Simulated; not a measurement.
# I on Be(0001): change of the work function, part 2 of 4

Wanted: Δφ(θ) for I/Be(0001), starting from the hcp site.

Plane-wave DFT, PBE, built-in PAW.

So far, work function, upper face (eV): step 2 (the clean slab) 5.30.

## (3) Adsorbate added, k-mesh 5×5×1, coverage 0.111 ML

System of this step: I/Be(0001). The cell holds 37 atoms: 36 Be and 1 I. Its edges and angles: a = 6.870 Å, b = 6.870 Å, c = 25.512 Å, α = 90.0°, β = 90.0°, γ = 60.0°. Vacuum lies along c.

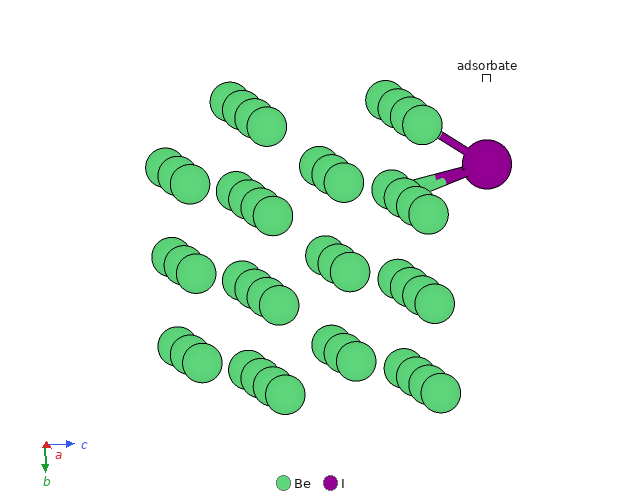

The cell of this step (beryllium green, iodine purple). Bonds to atoms that aren't drawn are left out. Some periodic images of atoms are drawn too.

The clean slab as it ended is repeated in the plane and the adsorbate is set on one face; the cell's size fixes the coverage, and the k-mesh shrinks with it to keep the sampling density about even. Adsorbate and upper layers relax, since the dipole depends on the height.

input.yaml reads:

```yaml
crystal:
  lattice:
    - [6.8700000001, 0.0, 0.0]
    - [3.435, 5.949594524, 0.0]
    - [0.0, 0.0, 25.5119770977]
  atoms:
    - { symbol: Be, position: [0.2222222222, 0.2222222222, 0.3527754813] }
    - { symbol: Be, position: [0.0, 0.0, 0.4231038214] }
    - { symbol: Be, position: [0.2222222222, 0.2222222222, 0.493673835] }
    - { symbol: Be, position: [0.0, 0.0, 0.5655612216] }
    - { symbol: Be, position: [0.2222222222, 0.5555555556, 0.3527754813] }
    - { symbol: Be, position: [0.0, 0.3333333333, 0.4231038214] }
    - { symbol: Be, position: [0.2222222222, 0.5555555556, 0.493673835] }
    - { symbol: Be, position: [0.0, 0.3333333333, 0.5655612216] }
    - { symbol: Be, position: [0.2222222222, 0.8888888889, 0.3527754813] }
    - { symbol: Be, position: [0.0, 0.6666666667, 0.4231038214] }
    - { symbol: Be, position: [0.2222222222, 0.8888888889, 0.493673835] }
    - { symbol: Be, position: [0.0, 0.6666666667, 0.5655612216] }
    - { symbol: Be, position: [0.5555555556, 0.2222222222, 0.3527754813] }
    - { symbol: Be, position: [0.3333333333, 0.0, 0.4231038214] }
    - { symbol: Be, position: [0.5555555556, 0.2222222222, 0.493673835] }
    - { symbol: Be, position: [0.3333333333, 0.0, 0.5655612216] }
    - { symbol: Be, position: [0.5555555556, 0.5555555556, 0.3527754813] }
    - { symbol: Be, position: [0.3333333333, 0.3333333333, 0.4231038214] }
    - { symbol: Be, position: [0.5555555556, 0.5555555556, 0.493673835] }
    - { symbol: Be, position: [0.3333333333, 0.3333333333, 0.5655612216] }
    - { symbol: Be, position: [0.5555555556, 0.8888888889, 0.3527754813] }
    - { symbol: Be, position: [0.3333333333, 0.6666666667, 0.4231038214] }
    - { symbol: Be, position: [0.5555555556, 0.8888888889, 0.493673835] }
    - { symbol: Be, position: [0.3333333333, 0.6666666667, 0.5655612216] }
    - { symbol: Be, position: [0.8888888889, 0.2222222222, 0.3527754813] }
    - { symbol: Be, position: [0.6666666667, 0.0, 0.4231038214] }
    - { symbol: Be, position: [0.8888888889, 0.2222222222, 0.493673835] }
    - { symbol: Be, position: [0.6666666667, 0.0, 0.5655612216] }
    - { symbol: Be, position: [0.8888888889, 0.5555555556, 0.3527754813] }
    - { symbol: Be, position: [0.6666666667, 0.3333333333, 0.4231038214] }
    - { symbol: Be, position: [0.8888888889, 0.5555555556, 0.493673835] }
    - { symbol: Be, position: [0.6666666667, 0.3333333333, 0.5655612216] }
    - { symbol: Be, position: [0.8888888889, 0.8888888889, 0.3527754813] }
    - { symbol: Be, position: [0.6666666667, 0.6666666667, 0.4231038214] }
    - { symbol: Be, position: [0.8888888889, 0.8888888889, 0.493673835] }
    - { symbol: Be, position: [0.6666666667, 0.6666666667, 0.5655612216] }
    - { symbol: I, position: [0.2222222222, 0.2222222222, 0.6472245187] }
kpoints:
  mp_grid: { grid: [5, 5, 1] }
hamiltonian:
  xc: pbe
scf:
  occupations: { method: fermi_dirac, width: 0.1 }
  convergence: { dr2_threshold: 1.0e-08 }
efield:
  axis: 3
  dipole_correction: true
  ramp_position: 0.97
  ramp_width: 0.06
relax:
  f_tol: 0.02
  max_steps: 60
  constraints:
    - { sites: [0, 1, 4, 5, 8, 9, 12, 13, 16, 17, 20, 21, 24, 25, 28, 29, 32, 33] }
output:
  bader: true
  write_potential: true
  write_density: true
  volumetric_format: npy
```

On the command line:

```console
dft run input.yaml --threads 4 --pin off --max-ram 6144MiB --backend cpu --events-out ev --progress --plain --runs-dir out
```

Numbers of over 12 decimals in the logs are rounded to 6 here.

The log of the run:

```text
[...]
Crystal: 37 atoms, lattice volume = 1042.769 Å³
Basis set: ecut = 420 eV, 20485 PW (Γ), exchange–correlation on 96×96×360 points (8 copies of the dense FFT grid, shifted against one another)
Bands: 82, of which v1, the nominal top of the filled ones, is band 45 counted from 1 (44 counted from 0)
Symmetry: 6 space group operations
[...]
k-points: 5 of 25 (time reversal used)
[...]
SCF iter   1: F=—  HF=-10843.980596 eV  |F-HF|=—  |Δ(HF+E_count)|=         —  Δρ=2.25e-3  dr2=2.27e-1  ethr=1.77e-3  p=0.263 e·Å  D=4.56e-2 V/Å  ΔV_dip=-1.16 eV  dr2_dipole=2.71e-3  V_vac-E_F(+/−)=4.18/5.35 eV  ⟨swp⟩=12.0  Hψ=3351  notcnv=0  defer=84
[...]
SCF iter   9: F=-10843.950108 eV  HF=-10843.950108 eV  |F-HF|=1.86e-8  |Δ(HF+E_count)|=   5.72e-8  Δρ=2.53e-7  dr2=8.33e-10  ethr=1.12e-11  p=0.240 e·Å  D=4.16e-2 V/Å  ΔV_dip=-1.06 eV  dr2_dipole=5.95e-11  V_vac-E_F(+/−)=4.21/5.27 eV  ⟨swp⟩=10.0  Hψ=2238  notcnv=0
SCF 1 converged in 9 iterations: F = -10843.950108 eV  dr2 = 8.33e-10
[...]
relax step   1: F+E_penalty+E_count = -10843.95010820 eV  Δ(F+E_penalty+E_count) = +0.000e0 eV  max|allowed force component| = 6.966e-1 eV/Å  Δτ_max = 0.0000 Å  (9 SCF iters, accepted)
[...]
SCF iter   1: F=—  HF=-10844.176240 eV  |F-HF|=—  |Δ(HF+E_count)|=         —  Δρ=2.59e-3  dr2=3.12e-1  ethr=2.96e-4  p=0.240 e·Å  D=4.16e-2 V/Å  ΔV_dip=-1.06 eV  dr2_dipole=5.32e-2  V_vac-E_F(+/−)=4.25/5.31 eV  ⟨swp⟩=2.0  Hψ=1676  notcnv=0  defer=106
[...]
eigensolver tolerance schedule calibrated: the retry pair's looser diagonalisation under-reported the residual by θ = 0.16 (0.15/decade); ethr = c·dr2/N_el runs at the constant in force after the calibration composes with the one it found (an armed cap, an earlier calibration), c = 4.3e-2
[...]
SCF iter   2: F=—  HF=-10844.135391 eV  |F-HF|=—  |Δ(HF+E_count)|=   4.08e-2  Δρ=1.57e-3  dr2=7.38e-2  ethr=1.52e-4  p=0.194 e·Å  D=3.37e-2 V/Å  ΔV_dip=-0.86 eV  dr2_dipole=2.00e-5  V_vac-E_F(+/−)=4.42/5.28 eV  ⟨swp⟩=2.2  Hψ=605  notcnv=0  defer=106
[...]
SCF iter   9: F=-10844.118806 eV  HF=-10844.118806 eV  |F-HF|=1.26e-8  |Δ(HF+E_count)|=   5.07e-8  Δρ=3.05e-7  dr2=2.68e-9  ethr=4.86e-12  p=0.194 e·Å  D=3.37e-2 V/Å  ΔV_dip=-0.86 eV  dr2_dipole=1.59e-10  V_vac-E_F(+/−)=4.41/5.27 eV  ⟨swp⟩=9.0  Hψ=2170  notcnv=0
SCF 2 converged in 9 iterations: F = -10844.118806 eV  dr2 = 2.68e-9
relax step   2: F+E_penalty+E_count = -10844.11880632 eV  Δ(F+E_penalty+E_count) = -1.687e-1 eV  max|allowed force component| = 2.184e-1 eV/Å  Δτ_max = 0.1019 Å  (9 SCF iters, accepted)
SCF iter   1: F=—  HF=-10844.170192 eV  |F-HF|=—  |Δ(HF+E_count)|=         —  Δρ=1.64e-3  dr2=9.48e-2  ethr=1.20e-3  p=0.194 e·Å  D=3.37e-2 V/Å  ΔV_dip=-0.86 eV  dr2_dipole=7.11e-3  V_vac-E_F(+/−)=4.42/5.28 eV  ⟨swp⟩=4.2  Hψ=1026  notcnv=0  defer=107
[...]
SCF iter   9: F=-10844.149432 eV  HF=-10844.149432 eV  |F-HF|=4.78e-9  |Δ(HF+E_count)|=   4.14e-8  Δρ=1.42e-7  dr2=5.70e-10  ethr=1.12e-11  p=0.210 e·Å  D=3.64e-2 V/Å  ΔV_dip=-0.93 eV  dr2_dipole=3.83e-12  V_vac-E_F(+/−)=4.34/5.27 eV  ⟨swp⟩=9.2  Hψ=2204  notcnv=0
SCF 3 converged in 9 iterations: F = -10844.149432 eV  dr2 = 5.70e-10
relax step   3: F+E_penalty+E_count = -10844.14943205 eV  Δ(F+E_penalty+E_count) = -3.063e-2 eV  max|allowed force component| = 9.194e-2 eV/Å  Δτ_max = 0.0709 Å  (9 SCF iters, accepted)
SCF iter   1: F=—  HF=-10844.153590 eV  |F-HF|=—  |Δ(HF+E_count)|=         —  Δρ=4.77e-4  dr2=7.67e-3  ethr=7.68e-5  p=0.210 e·Å  D=3.64e-2 V/Å  ΔV_dip=-0.93 eV  dr2_dipole=9.42e-4  V_vac-E_F(+/−)=4.34/5.27 eV  ⟨swp⟩=2.4  Hψ=829  notcnv=0  defer=106
[...]
SCF iter   7: F=-10844.151798 eV  HF=-10844.151798 eV  |F-HF|=1.16e-8  |Δ(HF+E_count)|=   8.06e-8  Δρ=3.01e-7  dr2=5.61e-9  ethr=1.12e-11  p=0.216 e·Å  D=3.76e-2 V/Å  ΔV_dip=-0.96 eV  dr2_dipole=1.13e-9  V_vac-E_F(+/−)=4.31/5.27 eV  ⟨swp⟩=8.2  Hψ=2495  notcnv=0
SCF 4 converged in 7 iterations: F = -10844.151798 eV  dr2 = 5.61e-9
relax step   4: F+E_penalty+E_count = -10844.15179836 eV  Δ(F+E_penalty+E_count) = -2.366e-3 eV  max|allowed force component| = 6.407e-3 eV/Å  Δτ_max = 0.0178 Å  (7 SCF iters, accepted)
NSCF: frozen V_eff on 5 k-points
[...]
SCF converged after 7 iterations
Free energy (F): -10844.151798 eV
[...]
Internal energy: -10843.821321 eV  (E = F + TS)
E sigma→0 (E₀):  -10843.986560 eV
Entropy (-TS):   -0.330477 eV (-8.932 meV/atom)
Fermi energy:    -0.929156 eV
Dipole field:    D = 0.037536 V/Å  (p = 0.216311 e·Å, saw-weighted, corrected)
Work function:   Φ+ = 4.3137 eV   Φ− = 5.2713 eV
[...]
--- Forces (eV/Å), atoms counted from 1 ---
  atom   1  Be     0.00000000     0.00000000    -0.33561673
  atom   2  Be     0.10754679     0.06209217     0.04819978
  atom   3  Be     0.00000000     0.00000000     0.00218439
  atom   4  Be     0.00066544     0.00038419     0.00459057
  atom   5  Be    -0.03738029    -0.02823848     0.00734302
  atom   6  Be    -0.08436004     0.04870529     0.24576577
  atom   7  Be    -0.00117215    -0.00640686     0.00137778
  atom   8  Be     0.00149925    -0.00086559    -0.00112219
  atom   9  Be     0.00576510     0.04649152     0.00734302
  atom  10  Be     0.00000000    -0.12418434     0.04819978
  atom  11  Be     0.00496243     0.00421855     0.00137778
  atom  12  Be     0.00000000    -0.00076839     0.00459057
  atom  13  Be    -0.04314539    -0.01825304     0.00734302
  atom  14  Be     0.00000000    -0.09741058     0.24576577
  atom  15  Be    -0.00613458     0.00218832     0.00137778
  atom  16  Be    -0.00000000     0.00173119    -0.00112219
  atom  17  Be     0.00000000     0.00000000    -0.22614768
  atom  18  Be     0.08436004     0.04870529     0.24576577
  atom  19  Be    -0.00000000     0.00000000    -0.00172053
  atom  20  Be    -0.00149925    -0.00086559    -0.00112219
  atom  21  Be    -0.00576510     0.04649152     0.00734302
  atom  22  Be    -0.03947641     0.02279172    -0.02655639
  atom  23  Be    -0.00496243     0.00421855     0.00137778
  atom  24  Be     0.00031364    -0.00018108     0.00024270
  atom  25  Be     0.04314539    -0.01825304     0.00734302
  atom  26  Be    -0.10754679     0.06209217     0.04819978
  atom  27  Be     0.00613458     0.00218832     0.00137778
  atom  28  Be    -0.00066544     0.00038419     0.00459057
  atom  29  Be     0.03738029    -0.02823848     0.00734302
  atom  30  Be     0.00000000    -0.04558343    -0.02655639
  atom  31  Be     0.00117215    -0.00640686     0.00137778
  atom  32  Be    -0.00000000     0.00036216     0.00024270
  atom  33  Be     0.00000000     0.00000000    -0.30227052
  atom  34  Be     0.03947641     0.02279172    -0.02655639
  atom  35  Be     0.00000000     0.00000000     0.00398331
  atom  36  Be    -0.00031364    -0.00018108     0.00024270
  atom  37  I     -0.00000000     0.00000000    -0.00601208
  max |Σ_I F_I| component: 8.57e-5 eV/Å
--- Band table (eV; the first three rows and the last of 5) ---
  k-point 0: bands = [... 41 lower, -1.1897, -1.1897, -0.7783, -0.5356, -0.5356, -0.4176, -0.1636, -0.1636, ... 33 higher]
  k-point 1: bands = [... 41 lower, -1.1872, -1.1302, -0.9875, -0.9624, -0.7285, -0.1807, 0.4592, 0.4816, ... 33 higher]
  k-point 2: bands = [... 41 lower, -1.5465, -1.1661, -1.1382, -1.0717, -1.0664, -0.5614, 0.2562, 0.8753, ... 33 higher]
  k-point 4: bands = [... 41 lower, -2.1537, -1.6289, -1.4141, -0.8291, -0.6062, -0.4603, 0.4277, 1.4180, ... 33 higher]
--- Relaxed structure (4 steps of the walk, 4 accepted, 0 SCFs on fresh bases) ---
  F+E_penalty+E_count = -10844.15179836 eV   max|allowed force component| = 6.407e-3 eV/Å
  atoms:
    - { symbol: Be, position: [0.222222, 0.222222, 0.3527754813] }
    - { symbol: Be, position: [-1.1111125783211256e-11, -1.1111125783211261e-11, 0.423104] }
    - { symbol: Be, position: [0.222222, 0.222222, 0.493573] }
    - { symbol: Be, position: [-0.00531146, -0.00531146, 0.562226] }
    - { symbol: Be, position: [0.222222, 0.555556, 0.3527754813] }
    - { symbol: Be, position: [2.2222168549745902e-11, 0.333333, 0.423104] }
    - { symbol: Be, position: [0.220509, 0.556587, 0.493588] }
    - { symbol: Be, position: [-0.014436, 0.340551, 0.565049] }
    - { symbol: Be, position: [0.222222, 0.888889, 0.3527754813] }
    - { symbol: Be, position: [-1.1111167541599798e-11, 0.666667, 0.423104] }
    - { symbol: Be, position: [0.220509, 0.889571, 0.493588] }
    - { symbol: Be, position: [-0.00531146, 0.677290, 0.562226] }
    - { symbol: Be, position: [0.555556, 0.222222, 0.3527754813] }
    - { symbol: Be, position: [0.333333, 2.2222210308134444e-11, 0.423104] }
    - { symbol: Be, position: [0.556587, 0.220509, 0.493588] }
    - { symbol: Be, position: [0.340551, -0.014436, 0.565049] }
    - { symbol: Be, position: [0.555556, 0.555556, 0.3527754813] }
    - { symbol: Be, position: [0.333333, 0.333333, 0.423104] }
    - { symbol: Be, position: [0.555556, 0.555556, 0.492061] }
    - { symbol: Be, position: [0.340551, 0.340551, 0.565049] }
    - { symbol: Be, position: [0.555556, 0.888889, 0.3527754813] }
    - { symbol: Be, position: [0.333333, 0.666667, 0.423104] }
    - { symbol: Be, position: [0.556587, 0.889571, 0.493588] }
    - { symbol: Be, position: [0.335927, 0.665370, 0.563361] }
    - { symbol: Be, position: [0.888889, 0.222222, 0.3527754813] }
    - { symbol: Be, position: [0.666667, -1.1111125783211261e-11, 0.423104] }
    - { symbol: Be, position: [0.889571, 0.220509, 0.493588] }
    - { symbol: Be, position: [0.677290, -0.00531146, 0.562226] }
    - { symbol: Be, position: [0.888889, 0.555556, 0.3527754813] }
    - { symbol: Be, position: [0.666667, 0.333333, 0.423104] }
    - { symbol: Be, position: [0.889571, 0.556587, 0.493588] }
    - { symbol: Be, position: [0.665370, 0.335927, 0.563361] }
    - { symbol: Be, position: [0.888889, 0.888889, 0.3527754813] }
    - { symbol: Be, position: [0.666667, 0.666667, 0.423104] }
    - { symbol: Be, position: [0.888889, 0.888889, 0.490925] }
    - { symbol: Be, position: [0.665370, 0.665370, 0.563361] }
    - { symbol: I, position: [0.222222, 0.222222, 0.647742] }
--- Bader charges: 37 sites ---
  site symbol  charge [e]  shift [e] shared [e]
     0     Be     -0.1949     0.0005    -0.2101
     1     Be      0.6851     0.0005     0.0688
     2     Be     -1.6021     0.0002    -1.6871
     3     Be      0.9425     0.0002     0.5982
     4     Be      0.2378     0.0002     0.2179
     5     Be      0.5297     0.0001     0.1147
     6     Be      0.5836     0.0000     0.1843
     7     Be     -0.8582     0.0072    -0.8582
     8     Be      0.2378     0.0002     0.2179
     9     Be      0.6845     0.0005     0.0687
    10     Be      0.5838     0.0000     0.1845
    11     Be      0.9424     0.0003     0.5981
    12     Be      0.2378     0.0002     0.2178
    13     Be      0.5297     0.0001     0.1147
    14     Be      0.5836     0.0000     0.1843
    15     Be     -0.8582     0.0072    -0.8582
    16     Be     -0.3390     0.0004    -0.3582
    17     Be      0.5296     0.0001     0.1147
    18     Be      0.6209     0.0001    -0.0688
    19     Be     -0.8586     0.0072    -0.8586
    20     Be      0.2378     0.0002     0.2179
    21     Be      0.6683     0.0000     0.0225
    22     Be      0.5835     0.0000     0.1843
    23     Be      0.5825     0.0068     0.5603
    24     Be      0.2378     0.0002     0.2178
    25     Be      0.6846     0.0005     0.0688
    26     Be      0.5838     0.0000     0.1845
    27     Be      0.9425     0.0003     0.5981
    28     Be      0.2378     0.0002     0.2179
    29     Be      0.6683     0.0000     0.0225
    30     Be      0.5835     0.0000     0.1843
    31     Be      0.5825     0.0068     0.5603
    32     Be     -0.3205     0.0005    -0.3397
    33     Be      0.6689     0.0000     0.0225
    34     Be      0.8425     0.0017    -0.5335
    35     Be      0.5825     0.0068     0.5603
    36      I     -0.7335     0.0001    -0.7344
  maxima off the nuclei: 16, with 10.8505 electrons
  on the straight line to a nucleus their density falls by 2.5e-4 to 1.0e-2 of itself; PAW files or a low cutoff
  can make one that falls by little (a run on other files and one at a higher cutoff tell): if they did, read the shared
  charge, to which what the maxima have on the atom's side is counted
  estimated error of the sums over rays = 7.9e-4 e
```

Run time: 9.9 min. Hardware: 4 threads of Arm Neoverse N1, shared host; peak memory 2 GiB.

Relaxation path:

```
step  energy less that of the first step (eV)  largest force component (eV/Å)
   1                                   0.0000                          0.6966
   2                                  -0.1687                          0.2184
   3                                  -0.1993                          0.0919
   4                                  -0.2017                          0.0064
```

The run keeps the 6 symmetry operations that it works with, so distortions that break them were not tested.

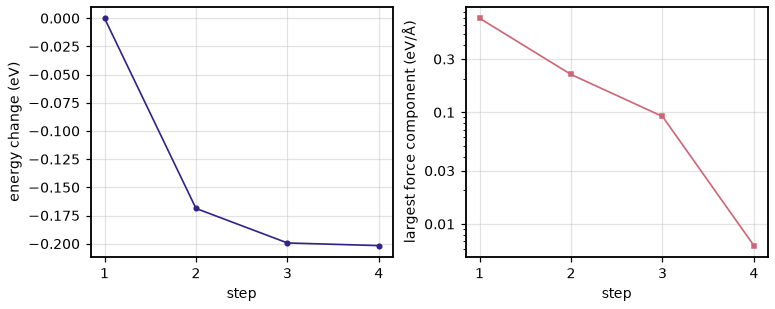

Energy and largest force along the relaxation.

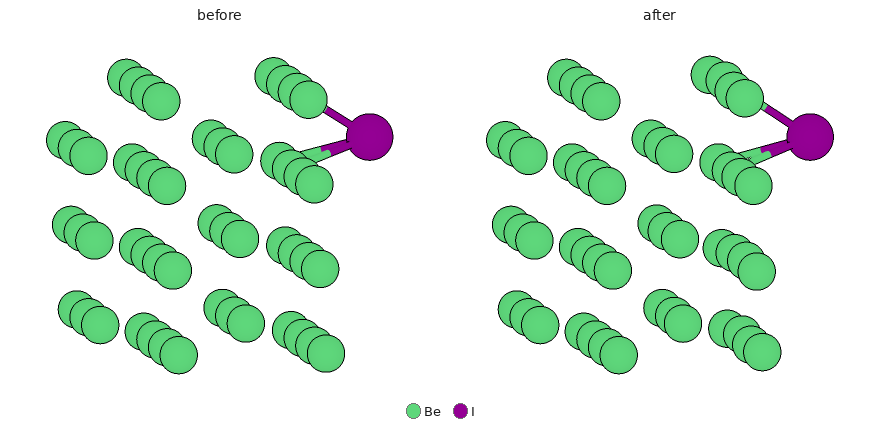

The structure before and after the relaxation, drawn at the same scale. Bonds to atoms that aren't drawn are left out.

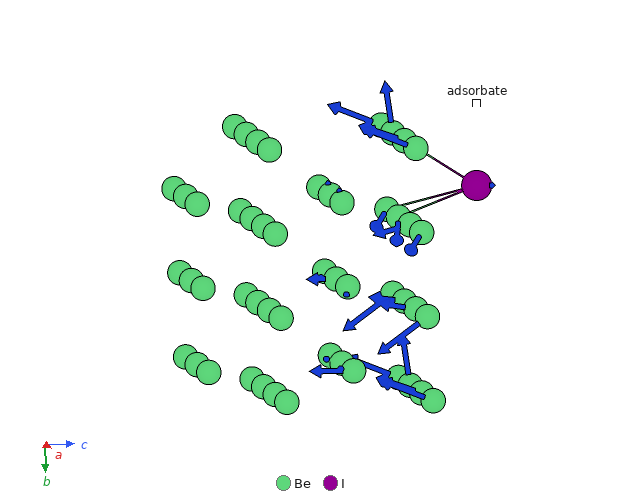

Displacements in the relaxation, exaggerated; the longest in the cell stands for 0.11 Å. Bonds to atoms that aren't drawn are left out. Some periodic images of atoms are drawn too.

The atoms that moved most (Å):

```
atom      dx      dy      dz  length
Be12   0.000   0.063  -0.085   0.106
 Be4  -0.055  -0.032  -0.085   0.106
Be28   0.055  -0.032  -0.085   0.106
 Be8  -0.074   0.043  -0.013   0.087
Be16   0.000  -0.086  -0.013   0.087
Be20   0.074   0.043  -0.013   0.087
Be35   0.000   0.000  -0.070   0.070
Be32   0.000   0.015  -0.056   0.058
```

The relaxed structure:

```
Be I
1.0
     6.87000    0.00000    0.00000
     3.43500    5.94959    0.00000
     0.00000    0.00000   25.51198
Be I
36 1
Cartesian
  2.2900 1.3221 9.0000
  0.0000 0.0000 10.7942
  2.2900 1.3221 12.5920
  -0.0547 -0.0316 14.3435
  3.4350 3.3053 9.0000
  1.1450 1.9832 10.7942
  3.4268 3.3115 12.5924
  1.0706 2.0261 14.4155
  4.5800 5.2885 9.0000
  2.2900 3.9664 10.7942
  4.5706 5.2926 12.5924
  2.2900 4.0296 14.3435
  4.5800 1.3221 9.0000
  2.2900 0.0000 10.7942
  4.5812 1.3119 12.5924
  2.2900 -0.0859 14.4155
  5.7250 3.3053 9.0000
  3.4350 1.9832 10.7942
  5.7250 3.3053 12.5534
  3.5094 2.0261 14.4155
  6.8700 5.2885 9.0000
  4.5800 3.9664 10.7942
  6.8794 5.2926 12.5924
  4.5934 3.9587 14.3724
  6.8700 1.3221 9.0000
  4.5800 0.0000 10.7942
  6.8688 1.3119 12.5924
  4.6347 -0.0316 14.3435
  8.0150 3.3053 9.0000
  5.7250 1.9832 10.7942
  8.0232 3.3115 12.5924
  5.7250 1.9986 14.3724
  9.1600 5.2885 9.0000
  6.8700 3.9664 10.7942
  9.1600 5.2885 12.5245
  6.8566 3.9587 14.3724
  2.2900 1.3221 16.5252
```

Numbers from this step:

```yaml
energy_at_zero_smearing: -10843.9866 eV
work_function_upper_face: 4.314 eV
work_function_lower_face: 5.271 eV
dipole_along_the_normal: 0.2163 e·Å
step_between_the_vacuum_levels: -0.9576 eV
```

Running mean over 1.794 Å of the planar mean; the ramp of the sawtooth is left out. Table of electron's electrostatic potential energy less the Fermi level by z:

```
z (Å)  electron's electrostatic potential energy less the Fermi level (eV)
    4                                                                 5.27
    6                                                                 5.24
    8                                                             -0.00234
   10                                                                -6.36
   12                                                                -6.55
   14                                                                -6.43
   16                                                                 1.84
   18                                                                 3.79
   20                                                                 4.31
   22                                                                 4.31
```

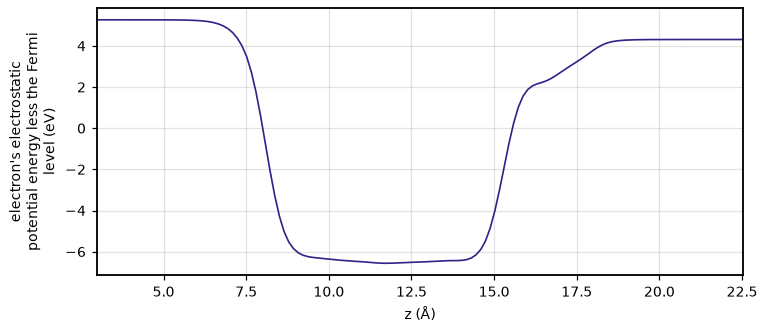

Electron's electrostatic potential energy less the Fermi level against z.

The relaxation took 4 steps and lowered the energy by 0.20 eV; the largest force on the free atoms ends at 0.0064 eV/Å.

The covered face has 4.31 eV, -0.98 eV against the clean one; the bare back face has moved by -0.04 eV, a measure of how thin the slab is.

(Continued in part 3 of 4.)

[Logs are printed without paths, hosts, clocks, repeated set-up lines and the standing remarks that a program may print on its own settings, such as how far it seeks lower states.]

[Hosts, paths, dates, database ids (printed as entryN), source tags and the programs' standing remarks are cut or masked in the printed files.]

[Maps of the electrostatic potential energy from the program leave out the sawtooth potential of an applied field or a dipole correction, so their vacuum need not be flat; planar profiles and work functions include it.]
